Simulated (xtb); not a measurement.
## Run report: C4H15NSi2, geometry relaxation (part 1 of 4)

The run: geometry relaxation of C4H15NSi2. Method and program: GFN2-xTB (xtb 6.7.1 later snapshot).

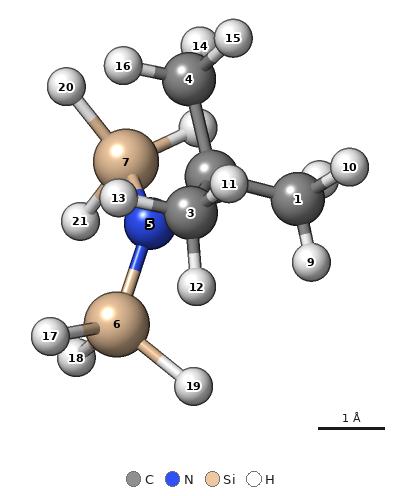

The structure as given in the input (ball-and-stick view, seen at an oblique angle; atoms are numbered from 1 in the order of the input). Bond lengths as drawn: C–C 1.41 to 1.57 Å, C–H 0.94 to 1.24 Å, C–N 1.56 Å, H–Si 1.38 to 1.55 Å and N–Si 1.66 to 1.75 Å.

Input (coord):
```
$coord
     -1.804178222964     -2.430905892196      1.393691914173  c
      0.342550654611     -1.166074402462      0.439588091110  c
      2.302593488334     -0.725201297586      2.612206216593  c
      1.655740235875     -2.430584638755     -1.830955642150  c
     -0.562004549464      1.472701363443     -0.490421723863  n
     -0.693623974044      3.899090810202      1.482679117381  si
     -1.505828262408      1.522098804341     -3.666068681774  si
     -3.277238634371     -2.809493624004      0.131543835535  h
     -2.603022147627     -1.598028000029      2.879224518002  h
     -1.308144012511     -4.452043571528      2.167667043036  h
      3.009577826079     -2.413879459813      3.308645882562  h
      1.494697775534      0.475398401172      4.202977668303  h
      4.075137695972      0.396993664261      1.893505576875  h
      0.758649449992     -2.918493026872     -3.273232414987  h
      2.529133856154     -4.510549492347     -1.185481889761  h
      3.418646840277     -1.455278088574     -2.357754593912  h
      1.851289095251      5.007887613826      2.337402243550  h
     -2.151906727156      5.953903409075      0.214578401451  h
     -2.150735096959      3.237932330979      3.937660120405  h
      0.564498987948      1.328949897143     -5.555038915950  h
     -2.642781985289      4.001098226409     -4.022282056266  h
     -3.231091522408     -0.330550893720     -4.317457276932  h
$end
```

File input.inp:
```
$chrg 0
$spin 0
$opt
   hessian=lindh
$end
```

Run on 1 thread of Arm Neoverse V2, 128 GiB of memory available, shared host.

Run as:
```bash
xtb coord -o normal -I input.inp --parallel 1 > out.txt 2> xtb.err
```

What the program printed:
```
* xtb version 6.7.1
   ID    Z sym.   atoms
    1    6 c      1-4
    2    7 n      5
    3   14 si     6, 7
    4    1 h      8-22

           -------------------------------------------------
          |                Calculation Setup                |
           -------------------------------------------------

          program call               : xtb coord -o normal -I input.inp --parallel 1
          coordinate file            : coord
          omp threads                :                     1

           -------------------------------------------------
          |                 G F N 2 - x T B                 |
           -------------------------------------------------

      * Hamiltonian:
        H0-scaling (s, p, d)           1.850000    2.230000    2.230000
        zeta-weighting                 0.500000
      * Dispersion:
        s8                             2.700000
        a1                             0.520000
        a2                             5.000000
        s9                             5.000000
      * Repulsion:
        kExp                           1.500000    1.000000
        rExp                           1.000000
      * Coulomb:
        alpha                          2.000000
        third order                    shell-resolved
        anisotropic                    true
        a3                             3.000000
        a5                             4.000000
        cn-shift                       1.200000
        cn-exp                         4.000000
        max-rad                        5.000000

          ...................................................
          :                      SETUP                      :
          :.................................................:
          :  # basis functions                  55          :
          :  # atomic orbitals                  53          :
          :  # shells                           31          :
          :  # electrons                        44          :
          :  max. iterations                   250          :
          :  Hamiltonian                  GFN2-xTB          :
          :  restarted?                      false          :
          :  GBSA solvation                  false          :
          :  PC potential                    false          :
          :  electronic temp.          300.0000000     K    :
          :  accuracy                    1.0000000          :
          :  -> integral cutoff          0.2500000E+02      :
          :  -> integral neglect         0.1000000E-07      :
          :  -> SCF convergence          0.1000000E-05 Eh   :
          :  -> wf. convergence          0.1000000E-03 e    :
          :  Broyden damping             0.4000000          :
          :  net charge                          0          :
          :  unpaired electrons                  0          :
          ...................................................

 iter      E             dE          RMSdq      gap      omega  full diag
   1    -22.7580372 -0.227580E+02  0.473E+00    5.49       0.0  T
   2    -22.9125043 -0.154467E+00  0.268E+00    4.90       1.0  T
   3    -22.9150678 -0.256358E-02  0.167E+00    5.02       1.0  T
   4    -22.9146424  0.425478E-03  0.501E-01    4.85       1.0  T
   5    -22.9158616 -0.121924E-02  0.266E-01    4.98       1.0  T
   6    -22.9159831 -0.121452E-03  0.583E-02    4.96       1.0  T
   7    -22.9159830  0.444455E-07  0.272E-02    4.96       1.0  T
   8    -22.9159847 -0.164777E-05  0.860E-03    4.96       2.5  T
   9    -22.9159846  0.628864E-08  0.601E-03    4.96       3.5  T
  10    -22.9159847 -0.528349E-07  0.204E-03    4.96      10.5  T
  11    -22.9159847 -0.488463E-08  0.105E-03    4.96      20.3  T
  12    -22.9159847 -0.113652E-08  0.518E-04    4.96      41.2  T
  13    -22.9159847 -0.432372E-09  0.192E-04    4.96     111.3  T

   *** convergence criteria satisfied after 13 iterations ***

         #    Occupation            Energy/Eh            Energy/eV
      -------------------------------------------------------------
         1        2.0000           -0.7372191             -20.0608
       ...           ...                  ...                  ...
        16        2.0000           -0.4380464             -11.9198
        17        2.0000           -0.4291177             -11.6769
        18        2.0000           -0.4193122             -11.4101
        19        2.0000           -0.4182484             -11.3811
        20        2.0000           -0.4125424             -11.2258
        21        2.0000           -0.4024801             -10.9520
        22        2.0000           -0.3668988              -9.9838 (HOMO)
        23                         -0.1845816              -5.0227 (LUMO)
        24                         -0.1662788              -4.5247
        25                         -0.1578245              -4.2946
        26                         -0.1516598              -4.1269
        27                         -0.1415250              -3.8511
       ...                                ...                  ...
        53                          0.9644708              26.2446
      -------------------------------------------------------------
                  HL-Gap            0.1823172 Eh            4.9611 eV
             Fermi-level           -0.2757402 Eh           -7.5033 eV

 SCC (total)                   0 d,  0 h,  0 min,  0.012 sec
 SCC setup                      ...        0 min,  0.000 sec (  0.638%)
 Dispersion                     ...        0 min,  0.000 sec (  0.680%)
 classical contributions        ...        0 min,  0.000 sec (  0.126%)
 integral evaluation            ...        0 min,  0.002 sec ( 12.699%)
 iterations                     ...        0 min,  0.007 sec ( 56.421%)
 molecular gradient             ...        0 min,  0.004 sec ( 28.799%)
 printout                       ...        0 min,  0.000 sec (  0.545%)

         :::::::::::::::::::::::::::::::::::::::::::::::::::::
         ::                     SUMMARY                     ::
         :::::::::::::::::::::::::::::::::::::::::::::::::::::
         :: total energy             -22.579386008068 Eh    ::
         :: gradient norm              0.334427811819 Eh/a0 ::
         :: HOMO-LUMO gap              4.961104551459 eV    ::
         ::.................................................::
         :: SCC energy               -22.915857474891 Eh    ::
         :: -> isotropic ES            0.037795745826 Eh    ::
         :: -> anisotropic ES          0.010130785300 Eh    ::
         :: -> anisotropic XC          0.011341791147 Eh    ::
         :: -> dispersion             -0.019703148292 Eh    ::
         :: repulsion energy           0.336471466823 Eh    ::
         :: add. restraining           0.000000000000 Eh    ::
         :: total charge               0.000000000000 e     ::
         :::::::::::::::::::::::::::::::::::::::::::::::::::::

      -----------------------------------------------------------
     |                   =====================                   |
     |                        A N C O P T                        |
     |                   =====================                   |
     |               Approximate Normal Coordinate               |
     |                Rational Function Optimizer                |
      -----------------------------------------------------------

          ...................................................
          :                      SETUP                      :
          :.................................................:
          :   optimization level            normal          :
          :   max. optcycles                   200          :
          :   ANC micro-cycles                  20          :
          :   degrees of freedom                60          :
          :.................................................:
          :   RF solver                   davidson          :
          :   write xtbopt.log                true          :
          :   linear?                        false          :
          :   energy convergence         0.5000000E-05 Eh   :
          :   grad. convergence          0.1000000E-02 Eh/α :
          :   maximum RF displ.          1.0000000          :
          :   Hlow (freq-cutoff)         0.1000000E-01      :
          :   Hmax (freq-cutoff)         5.0000000          :
          :   S6 in model hess.         20.0000000          :
          ...................................................

generating ANC from exact Hessian ...
Using Lindh-Hessian (2007)
 Shifting diagonal of input Hessian by    6.9174219980544325E-003
 Lowest  eigenvalues of input Hessian
    0.000000    0.000000    0.000000    0.000000    0.000000    0.000000
    0.010000    0.011227    0.012393    0.012880    0.015797    0.017000
    0.017350    0.018156    0.019765    0.021491    0.022889    0.023791
 Highest eigenvalues
    1.264266    1.403515    1.531056    1.608422    1.690550    1.907230

........................................................................
.............................. CYCLE    1 ..............................
........................................................................

 iter      E             dE          RMSdq      gap      omega  full diag
   1    -22.9159847 -0.229160E+02  0.525E-05    4.96       0.0  T
   2    -22.9159847 -0.860112E-11  0.262E-05    4.96     812.5  T
   3    -22.9159847 -0.763833E-12  0.236E-05    4.96     902.6  T
     SCC iter.                  ...        0 min,  0.002 sec
     gradient                   ...        0 min,  0.003 sec
 * total energy  :   -22.5793860 Eh     change       -0.1003961E-09 Eh
   gradient norm :     0.3344274 Eh/α   predicted     0.0000000E+00 (-100.00%)
   displ. norm   :     0.3258754 α      lambda       -0.9077827E-01
   maximum displ.:     0.1099208 α      in ANC's #53, #58, #44, ...

........................................................................
.............................. CYCLE    2 ..............................
........................................................................

 iter      E             dE          RMSdq      gap      omega  full diag
   1    -22.9258099 -0.229258E+02  0.374E-01    4.92       0.0  T
   2    -22.9259549 -0.145011E-03  0.248E-01    4.92       1.0  T
   3    -22.9259668 -0.118978E-04  0.101E-01    4.92       1.0  T
   4    -22.9259801 -0.133448E-04  0.680E-02    4.92       1.0  T
   5    -22.9259898 -0.965588E-05  0.198E-02    4.92       1.1  T
   6    -22.9259901 -0.301278E-06  0.983E-03    4.92       2.2  T
   7    -22.9259902 -0.103743E-06  0.337E-03    4.92       6.3  T
   8    -22.9259902 -0.196436E-07  0.187E-03    4.92      11.4  T
   9    -22.9259902 -0.466859E-08  0.657E-04    4.92      32.4  T
  10    -22.9259902 -0.626226E-09  0.373E-04    4.92      57.2  T
     SCC iter.                  ...        0 min,  0.005 sec
     gradient                   ...        0 min,  0.003 sec
 * total energy  :   -22.6389753 Eh     change       -0.5958930E-01 Eh
   gradient norm :     0.1238773 Eh/α   predicted    -0.5021126E-01 ( -15.74%)
   displ. norm   :     0.2898157 α      lambda       -0.2414080E-01
   maximum displ.:     0.0823190 α      in ANC's #53, #48, #14, ...

........................................................................
.............................. CYCLE    3 ..............................
........................................................................

 iter      E             dE          RMSdq      gap      omega  full diag
   1    -22.9445388 -0.229445E+02  0.345E-01    4.83       0.0  T
   2    -22.9446385 -0.996769E-04  0.230E-01    4.82       1.0  T
   3    -22.9446389 -0.377692E-06  0.862E-02    4.82       1.0  T
   4    -22.9446506 -0.116806E-04  0.533E-02    4.81       1.0  T
   5    -22.9446564 -0.584076E-05  0.178E-02    4.82       1.2  T
   6    -22.9446565 -0.130583E-06  0.677E-03    4.82       3.2  T
   7    -22.9446566 -0.300828E-07  0.196E-03    4.82      10.9  T
   8    -22.9446566 -0.144567E-07  0.149E-03    4.82      14.3  T
   9    -22.9446566 -0.247899E-08  0.526E-04    4.82      40.5  T
  10    -22.9446566 -0.146596E-09  0.283E-04    4.82      75.3  T
     SCC iter.                  ...        0 min,  0.005 sec
     gradient                   ...        0 min,  0.003 sec
 * total energy  :   -22.6526119 Eh     change       -0.1363662E-01 Eh
   gradient norm :     0.0311946 Eh/α   predicted    -0.1310134E-01 (  -3.93%)
   displ. norm   :     0.2223911 α      lambda       -0.2548193E-02
   maximum displ.:     0.0917280 α      in ANC's #14, #13, #9, ...

........................................................................
.............................. CYCLE    4 ..............................
........................................................................

 iter      E             dE          RMSdq      gap      omega  full diag
   1    -22.9406377 -0.229406E+02  0.243E-01    4.75       0.0  T
   2    -22.9406494 -0.117739E-04  0.164E-01    4.74       1.0  T
   3    -22.9406501 -0.721420E-06  0.330E-02    4.74       1.0  T
   4    -22.9406526 -0.242253E-05  0.188E-02    4.74       1.1  T
   5    -22.9406531 -0.546674E-06  0.654E-03    4.74       3.3  T
   6    -22.9406532 -0.538336E-07  0.248E-03    4.74       8.6  T
   7    -22.9406532 -0.211886E-08  0.892E-04    4.74      23.9  T
   8    -22.9406532 -0.101380E-08  0.482E-04    4.74      44.2  T
     SCC iter.                  ...        0 min,  0.004 sec
     gradient                   ...        0 min,  0.003 sec
 * total energy  :   -22.6540792 Eh     change       -0.1467230E-02 Eh
   gradient norm :     0.0149086 Eh/α   predicted    -0.1337125E-02 (  -8.87%)
   displ. norm   :     0.1349817 α      lambda       -0.7292517E-03
   maximum displ.:     0.0554679 α      in ANC's #13, #20, #9, ...

........................................................................
.............................. CYCLE    5 ..............................
........................................................................

 iter      E             dE          RMSdq      gap      omega  full diag
   1    -22.9405788 -0.229406E+02  0.163E-01    4.70       0.0  T
   2    -22.9405829 -0.410531E-05  0.109E-01    4.70       1.0  T
   3    -22.9405825  0.362769E-06  0.191E-02    4.70       1.1  T
   4    -22.9405839 -0.141643E-05  0.103E-02    4.70       2.1  T
   5    -22.9405840 -0.711985E-07  0.348E-03    4.70       6.1  T
   6    -22.9405840 -0.219768E-07  0.134E-03    4.70      15.9  T
   7    -22.9405840 -0.647812E-09  0.606E-04    4.70      35.2  T
   8    -22.9405840 -0.651561E-09  0.183E-04    4.70     116.4  T
     SCC iter.                  ...        0 min,  0.004 sec
     gradient                   ...        0 min,  0.003 sec
 * total energy  :   -22.6544594 Eh     change       -0.3802371E-03 Eh
   gradient norm :     0.0090015 Eh/α   predicted    -0.3712701E-03 (  -2.36%)
   displ. norm   :     0.0766765 α      lambda       -0.2004005E-03
   maximum displ.:     0.0355271 α      in ANC's #9, #13, #8, ...

........................................................................
.............................. CYCLE    6 ..............................
........................................................................
```

Time and hardware: the xtb run behind this (22 atoms in its input) took 0.14 s on one thread of Arm Neoverse V2. The machine was shared, so the time is rough.
